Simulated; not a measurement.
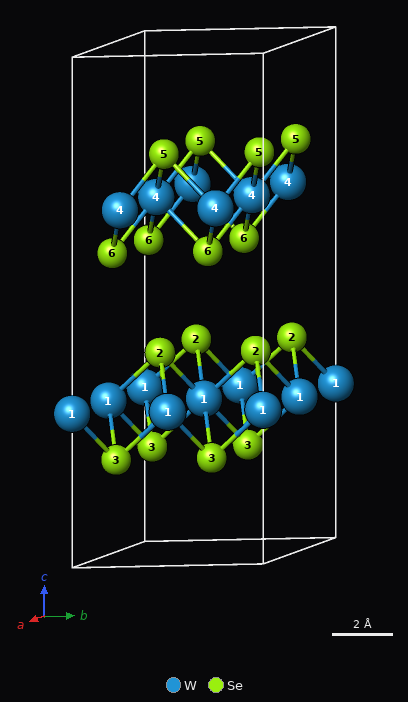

Fig. 1: The input geometry (ball-and-stick view of the 2 × 2 repeat of the cell, with the vacuum cut short, seen slightly off an axis; atoms are numbered from 1 in the order of the input). An atom can appear more than once, as a periodic image. Near neighbours in the periodic cell (some may lie outside the picture): W has 6 Se at 2.56 Å; Se has 3 W at 2.56 Å.

# WSe2: single-point calculation

WSe2 (slab, 6 atoms in the cell), computed with DFT PBE+D3(BJ), scalar-relativistic, plane waves, PAW, PAW set soft_1, no spin polarisation.

Figures and captions count atoms from 1; the log counts them from 0 in places.

**The input**
```yaml
crystal:
  lattice:
    - [3.2437853773, 0.0, 0.0]
    - [-1.6218926887, 2.8092005412, 0.0]
    - [0.0, 0.0, 24.4564922322]
  atoms:
    - { symbol: W, position: [0.0, 0.0, 0.2551111173] }
    - { symbol: Se, position: [0.3333333333, 0.6666666667, 0.3262220126] }
    - { symbol: Se, position: [0.6666666667, 0.3333333333, 0.184000222] }
    - { symbol: W, position: [1.0, 1.5, 0.5367641872] }
    - { symbol: Se, position: [0.6666666667, 0.8333333333, 0.6078750825] }
    - { symbol: Se, position: [0.3333333333, 1.1666666667, 0.4656532919] }
basis:
  ecutwfc: 420
kpoints:
  mp_grid: { grid: [12, 12, 1] }
hamiltonian:
  xc: pbe
  pseudopotentials: { kind: paw, paw: { folder: soft_1 } }
  dispersion: d3bj
scf:
  occupations: { method: gaussian, width: 0.1 }
output:
  forces: true
  eigenvalues: true
  write_density: true
  write_potential: true
  elf: true
  volumetric_format: npy
efield:
  axis: 3
  dipole_correction: true
  ramp_width: 0.04
```

Launch command:
```bash
dft run input.yaml --threads 1 --pin off --max-ram 3072MiB --backend cpu --events-out ev --progress --plain --runs-dir out
```

**Log**
```
Engine: dft, aarch64-unknown-linux-gnu
Pseudopotentials: kind: paw
Pseudopotential: W, paw, valence charge 14, recommended cutoff 420 eV (normal), [file]
Pseudopotential: Se, paw, valence charge 16, recommended cutoff 420 eV (normal), [file]
Functional definition: PBE
  parameter kappa = 0.804
  parameter beta = 0.06672455060314922
  exchange = pbe_x(kappa = kappa, mu = beta*pi^2/3)
  correlation = pbe_c(beta = beta)
Crystal: 6 atoms, lattice volume = 222.858 Å³
Basis set: ecut = 420 eV, 4425 PW (Γ), exchange–correlation on 48×48×360 points (8 copies of the dense FFT grid, shifted against one another)
Bands: 56, of which v1, the nominal top of the filled ones, is band 46 counted from 1 (45 counted from 0)
Symmetry: 2 space group operations
k-points: 43 of 144 (time reversal used)
Non-local potential: W, projectors of the file, l = 0: 3, l = 1: 2, l = 2: 2, l = 3: 1
Non-local potential: Se, projectors of the file, l = 0: 2, l = 1: 2, l = 2: 3, l = 3: 1
PAW form: soft (Blöchl's): semilocal exchange-correlation on the pseudo side does not see the compensation charge
PAW one-centre angular grid: W, 590 points (default); XC on 64 Gauss nodes
PAW one-centre angular grid: Se, 590 points (default); XC on 64 Gauss nodes
Initial density: superposition of atomic densities (neutral atoms: chi_scale 0, normalization atom)
Initial wavefunctions: pseudopotential atomic-orbital guess
Functional: x = pbe(κ = 0.804, μ = 0.2195149727645171), c = pbe(β = 0.06672455060314922)
iter 1 solved again at ethr=2.08e-3 eV; its pass at ethr=3.10e-3 eV (dr2=1.92e0 eV) is discarded
SCF iter   1: F=—  HF=-42652.887688 eV  |F-HF|=—  |Δ(HF+E_count)|=         —  Δρ=2.32e-2  dr2=1.96e0  ethr=2.08e-3  p=0.000 e·Å  D=1.48e-7 V/Å  ΔV_dip=-0.00 eV  dr2_dipole=2.97e-10  V_vac-E_F(+/−)=5.56/5.56 eV  ⟨swp⟩=1.0  Hψ=12608  notcnv=0
efield: sawtooth ramp at fractional position 0.8759 (placed from the atoms, in the widest stretch of the axis that holds none; the zero of the levels goes with the place), width 0.0400; the density the first Hamiltonian is built on has a dipole p = 0.000 e·Å; the dipole correction subtracts the counter field D = 1.48e-7 V/Å, which shifts the + side's vacuum level by -0.00 eV against the − side's; the planar-averaged density in the ramp window peaks in size at 1.2e-5 e/Å³
preconditioner: auto → LDOS  [metal: Δε(μ)=0.041 eV  Ē_g=8.921 eV  σ=0.100 eV  W_gap=0.22  n_scr=48 (ndim 8)  ℏωp=14.9 eV  f_vac=0.444  D(μ)=2.23/eV (n_scr^D=10)  β→1.0]
SCF iter   2: F=—  HF=-42652.617904 eV  |F-HF|=—  |Δ(HF+E_count)|=   2.70e-1  Δρ=1.26e-2  dr2=1.21e0  ethr=2.08e-3  p=0.000 e·Å  D=3.64e-4 V/Å  ΔV_dip=-0.01 eV  dr2_dipole=5.28e-7  V_vac-E_F(+/−)=3.81/3.82 eV  ⟨swp⟩=4.1  Hψ=5601  notcnv=0  defer=48
SCF iter   3: F=—  HF=-42652.352800 eV  |F-HF|=—  |Δ(HF+E_count)|=   2.65e-1  Δρ=2.78e-3  dr2=5.75e-2  ethr=1.31e-3  p=-0.001 e·Å  D=-4.64e-4 V/Å  ΔV_dip=0.01 eV  dr2_dipole=2.92e-6  V_vac-E_F(+/−)=4.49/4.48 eV  ⟨swp⟩=3.2  Hψ=3803  notcnv=0  defer=135
SCF iter   4: F=—  HF=-42652.344705 eV  |F-HF|=—  |Δ(HF+E_count)|=   8.09e-3  Δρ=8.62e-4  dr2=2.18e-3  ethr=6.25e-5  p=0.000 e·Å  D=8.31e-5 V/Å  ΔV_dip=-0.00 eV  dr2_dipole=1.70e-8  V_vac-E_F(+/−)=4.36/4.36 eV  ⟨swp⟩=2.6  Hψ=3312  notcnv=0  defer=129
SCF iter   5: F=—  HF=-42652.344180 eV  |F-HF|=—  |Δ(HF+E_count)|=   5.25e-4  Δρ=1.99e-4  dr2=7.67e-5  ethr=2.36e-6  p=-0.000 e·Å  D=-6.04e-5 V/Å  ΔV_dip=0.00 eV  dr2_dipole=1.49e-7  V_vac-E_F(+/−)=4.35/4.35 eV  ⟨swp⟩=2.7  Hψ=3191  notcnv=0  defer=129
SCF iter   6: F=—  HF=-42652.344131 eV  |F-HF|=—  |Δ(HF+E_count)|=   4.94e-5  Δρ=4.99e-5  dr2=8.24e-6  ethr=8.34e-8  p=0.000 e·Å  D=2.44e-5 V/Å  ΔV_dip=-0.00 eV  dr2_dipole=5.92e-10  V_vac-E_F(+/−)=4.35/4.35 eV  ⟨swp⟩=2.5  Hψ=3677  notcnv=0  defer=129
SCF iter   7: F=—  HF=-42652.344132 eV  |F-HF|=—  |Δ(HF+E_count)|=   1.30e-6  Δρ=1.32e-5  dr2=7.02e-7  ethr=8.95e-9  p=-0.000 e·Å  D=-6.42e-6 V/Å  ΔV_dip=0.00 eV  dr2_dipole=2.76e-10  V_vac-E_F(+/−)=4.34/4.34 eV  ⟨swp⟩=2.4  Hψ=4232  notcnv=0  defer=129
SCF iter   8: F=-42652.344132 eV  HF=-42652.344132 eV  |F-HF|=1.58e-8  |Δ(HF+E_count)|=   8.60e-8  Δρ=4.22e-6  dr2=4.76e-8  ethr=1.09e-10  p=0.000 e·Å  D=9.16e-7 V/Å  ΔV_dip=-0.00 eV  dr2_dipole=8.92e-11  V_vac-E_F(+/−)=4.34/4.34 eV  ⟨swp⟩=19.6  Hψ=22458  notcnv=0
SCF 1 converged in 8 iterations: F = -42652.344132 eV  dr2 = 4.76e-8
  greatest PAW one-centre occupation: 1.000 electrons in one spin orbital (limit 2), on the Se atom at site 5 (counted from 0), in its partial waves of l = 2
WARN: The output density's exchange-correlation potential varies sharply where the density is thin. Do not read a vacuum level from v_tot or v_xc, or from such a field of the output density. On a cell that repeats whose density bears no net charge and no dipole along the vacuum's axis use v_es (v_loc + v_h of the components); under efield.dipole_correction with no amplitude use v_es + v_field, which holds any external_charges[].barrier, or the levels of the report's work_function block, which leave it out; under a non-zero efield.amplitude the vacuum is tilted and has no level; on a cell that repeats and bears such a dipole with no correction it is tilted too, and efield.dipole_correction with no amplitude gives each side of its ramp a level where efield: is served; in a cell that repeats whose density bears a net charge (total_charge, or a fill off its count) it is curved and has none; of a slab under crystal.periodic whose density bears no net charge use v_es, which has a level on each side, short of where the two are joined; of another it falls or rises all the way out and has none; of a slab beside external_charges read slab_vacuum_level instead, which it has where they leave it neutral. The grid or the basis barely resolves most such structure, and the values can differ between equally converged runs; as a rule a tighter scf.convergence.dr2_threshold does not remove it. Where the density itself ripples (under the LDA too) a higher basis.ecutwfc lessens it. The files hold the spikes' plane waves up to the density's cutoff. Files: v_tot_of_output_density and the like, and their columns of v_z.tsv (output.write_potential); v_xc_of_output_density and the like, and their columns of v_comp_z.tsv (output.write_potential_components). Measured: with its Gaussian average of σ = 0.25 Å subtracted twice, the exchange-correlation potential is over 0.1 eV at 8 of the grid points where the equally averaged density (valence and model cores) is under 1e-3 e/Å³, and 0.123 eV at the most among them, at an averaged density of 2.0e-8 e/Å³. The input density's (outcome.potential() and, of a run that writes arrays, v_tot and v_xc) is over 0.1 eV, so measured, at 26 points of its own thin density, 0.127 eV at the most. See output.write_potential in the manual, Limitations
SCF converged after 8 iterations
Free energy (F): -42652.344132 eV
Harris-Foulkes:  -42652.344132 eV  (|F-HF|=1.58e-8)
Internal energy: -42652.333704 eV  (E = F + TS)
E sigma→0 (E₀):  -42652.338918 eV
Entropy (-TS):   -0.010428 eV (-1.738 meV/atom)
Fermi energy:    5.144745 eV
Dipole field:    D = 0.000013 V/Å  (p = 0.000016 e·Å, saw-weighted, corrected)
Work function:   Φ+ = 4.3436 eV   Φ− = 4.3439 eV
Levels:          The Fermi level and band energies are counted from a zero that moves with the ramp; work functions are not
--- Per-component energies (eV) ---
  E_band       = -2442.976627
  E_kinetic    = 1288.286771
  E_local      = -87303.871365  (includes V_loc(G=0)·N_el)
  E_nonlocal   = -1466.817035
  E_hartree    = 43470.557208
  E_xc         = -876.485672
  E_vxc        = -825.349696  (∫ρ·V_xc dr)
  E_paw        = -25675.540211  (= ΣΔE_a)
  E_vpaw       = -1076.327833  (= ΣTr[D̂ρ^β])
  E_aug_tail   = -0.001194  (compensation charges beyond the density's cutoff)
  E_efield     = 0.000000  (sawtooth field / dipole correction)
  E_vefield    = 0.000000  (∫n·V_field dr)
  E_ewald      = 27913.910049
  E_disp       = -2.372256  (pairwise vdW)
  E_smearing   = -0.010428  (= −TS)
  E_closure    = 0.000000  (closes the sum)
  Σ components = -42652.344132   (vs F -42652.344132, Δ=0.00e0)
--- Forces (eV/Å), atoms counted from 1 ---
  atom   1  W     -0.01072914    -0.00619447     0.04097806
  atom   2  Se     0.00857123     0.00494860     0.06899016
  atom   3  Se     0.00215862     0.00124628     0.02635737
  atom   4  W     -0.01072925    -0.00619453    -0.04098212
  atom   5  Se     0.00215877     0.00124637    -0.02634331
  atom   6  Se     0.00857101     0.00494847    -0.06899274
  max |Σ_I F_I| component: 7.43e-6 eV/Å
--- Band table (eV; the first three rows and the last of 43) ---
  k-point 0: bands = ["-69.5931", "-69.5931", "-43.2079", "-43.2079", "-43.2078", "-43.2078", "-43.2040", "-43.2039", "-43.2039", "-43.2039", "-43.1823", "-43.1821", "-43.1817", "-43.1817", "-43.1726", "-43.1726", "-43.1725", "-43.1725", "-43.1709", "-43.1706", "-43.1594", "-43.1594", "-33.8032", "-33.8032", "-33.7257", "-33.7257", "-33.7245", "-33.7245", "-10.4673", "-10.3872", "-9.4239", "-9.3011", "-2.1597", "-1.7806", "1.2771", "1.9579", "1.9613", "1.9647", "1.9683", "2.1677", "3.5323", "4.0756", "4.5763", "4.5783", "4.5796", "4.5802", "5.5423", "5.5689", "5.5938", "5.6178", "8.5979", "8.6380", "8.6770", "8.7156", "8.7948", "8.9615"]
  k-point 1: bands = ["-69.5923", "-69.5923", "-43.2079", "-43.2079", "-43.2075", "-43.2074", "-43.2040", "-43.2039", "-43.2036", "-43.2036", "-43.1824", "-43.1822", "-43.1818", "-43.1817", "-43.1728", "-43.1727", "-43.1726", "-43.1725", "-43.1707", "-43.1705", "-43.1592", "-43.1592", "-33.7997", "-33.7996", "-33.7435", "-33.7434", "-33.7290", "-33.7290", "-10.3542", "-10.2741", "-9.3663", "-9.2469", "-2.0087", "-1.6298", "0.9208", "1.3623", "2.0259", "2.0260", "2.1718", "2.5721", "3.4839", "3.7452", "4.0753", "4.2332", "4.2343", "4.2560", "5.4821", "5.5746", "5.8654", "5.8654", "8.1218", "8.1573", "8.5885", "8.5888", "9.0054", "9.1753"]
  k-point 2: bands = ["-69.5900", "-69.5900", "-43.2079", "-43.2079", "-43.2065", "-43.2065", "-43.2040", "-43.2039", "-43.2026", "-43.2026", "-43.1827", "-43.1826", "-43.1819", "-43.1819", "-43.1731", "-43.1731", "-43.1727", "-43.1727", "-43.1702", "-43.1700", "-43.1588", "-43.1588", "-33.7932", "-33.7931", "-33.7892", "-33.7892", "-33.7405", "-33.7405", "-10.0282", "-9.9489", "-9.2005", "-9.0917", "-1.5815", "-1.2083", "0.3556", "0.6741", "2.1227", "2.1367", "2.1411", "2.2364", "2.6556", "2.9043", "3.7280", "3.7678", "3.7689", "4.0225", "5.3689", "5.6021", "6.1825", "6.1825", "7.4602", "7.6444", "8.5085", "8.5086", "9.4560", "9.6394"]
  k-point 42: bands = ["-69.5807", "-69.5807", "-43.2080", "-43.2080", "-43.2040", "-43.2040", "-43.2028", "-43.2028", "-43.1988", "-43.1988", "-43.1839", "-43.1837", "-43.1829", "-43.1827", "-43.1745", "-43.1745", "-43.1733", "-43.1732", "-43.1682", "-43.1680", "-43.1568", "-43.1568", "-33.9883", "-33.9883", "-33.7882", "-33.7882", "-33.7498", "-33.7498", "-8.5560", "-8.4882", "-7.9912", "-7.9092", "-2.2982", "-2.2284", "-0.6529", "-0.5048", "0.0236", "0.3183", "1.5503", "1.5783", "1.7990", "2.2824", "2.6948", "2.8902", "3.7864", "3.8703", "6.8831", "6.8831", "6.9472", "7.2499", "8.5241", "8.6102", "8.7895", "8.9249", "9.1326", "9.7567"]
```

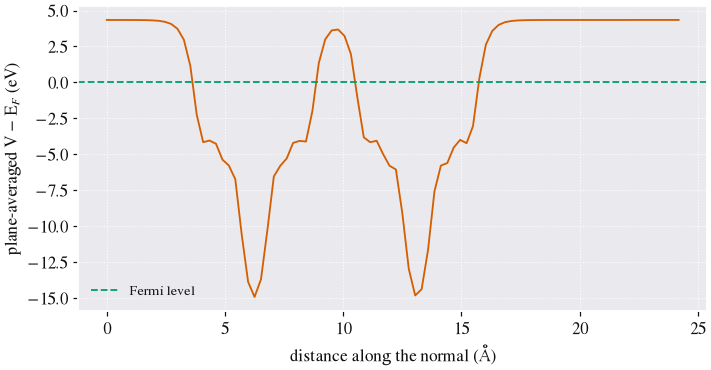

Fig. 2: Plane average of the electrostatic potential energy of an electron across the cell, from the Fermi level. The vacuum level lies 4.34 eV above the Fermi level.

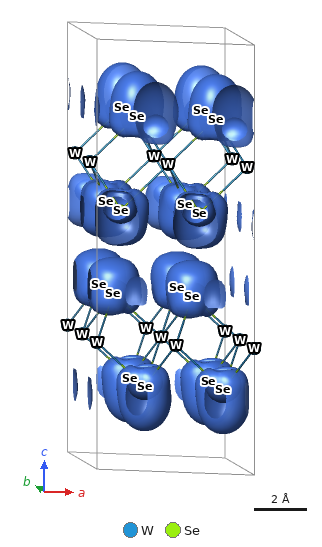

Fig. 3: Isosurface of the ELF at 0.7 (blue), seen slightly off an axis. Core shells and regions of very low density are left out. Sticks mark near contacts. Profiles from the grid: W–Se (2.56 Å): the ELF is about 0.45 at the midpoint. The fields are those of the smooth PAW valence density.

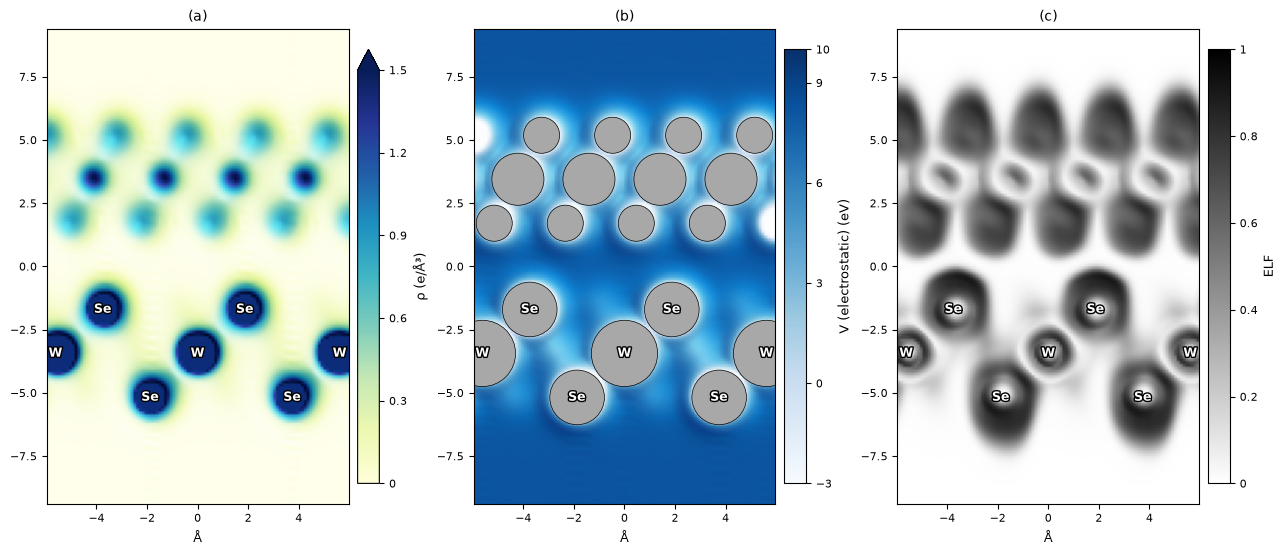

Fig. 4: (a) valence pseudo-density; (b) electrostatic potential (local pseudopotential plus Hartree) felt by an electron; (c) electron localisation function on the (110) plane of the calculation cell, a cut from vacuum to vacuum. Grey discs, where drawn, cover atomic cores. The section cuts through W and Se sites. W–Se (2.56 Å): ρ at the midpoint is about 0.51 e/Å³; the ELF is about 0.45 at the midpoint. The density dies away to nearly zero in the vacuum. The strong features right at W lie inside the PAW spheres (semicore, d or f shells) and say nothing about bonding.

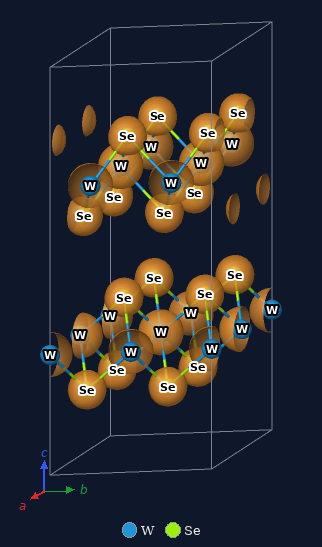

Fig. 5: Isosurface of the valence charge density (pseudo) at 1 e/Å³ (orange), seen slightly off an axis. Sticks mark near contacts. At this value the density breaks into separate islands; it holds about 70 % of the electrons treated as valence (semicore included). It is pinched off along the W–Se (2.56 Å) contacts. On the grid the lowest density along these lines, outside the cores, is 0.5 e/Å³ (W–Se, 2.56 Å).

**Key numbers**

| quantity | value |
| --- | --- |
| outcome | converged |
| electrons treated | 92 |
| free energy | −42652.3441 eV |
| work function, top face | 4.34 eV |
| work function, bottom face | 4.34 eV |
| Fermi energy | 5.145 eV |
| gap on the k-point mesh | none (metallic) |
| work function (upper face) | 4.34 eV |
| largest force (length of the vector) | 0.070 eV/Å |
| hardware | 1 thread of Arm Neoverse V1, 24 GiB of memory available, shared host |
| wall time | 74 s |
| peak memory | 0.63 GiB |

**Notes**

The program warns: the exchange-correlation potential is rough where the density is thin. Spin–orbit coupling is left out, which matters for W.
